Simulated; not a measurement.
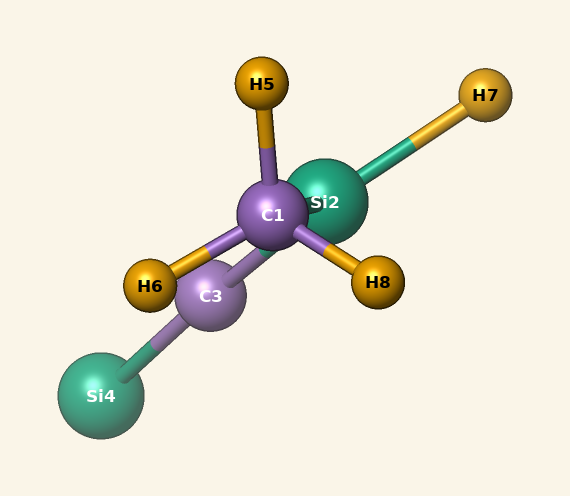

Si2 lies behind C1. The molecule seen a little off the C1–Si2 bond, C1 in front. Distant atoms are faded towards the background colour. Computed geometry: PBE-D4/def2-SVP optimisation. No frequency run is at hand to confirm it as a minimum.

Q: What is the torsion angle H5–C1–Si2–C3? The sign is positive where the front bond must turn clockwise to cover the back bond.

A: −125°, anticlinal.

Run time: the calculation behind this (8 atoms in its input) took 57 s of wall time on 2 threads of AMD EPYC 7571. The host was shared, and the program was a development build.
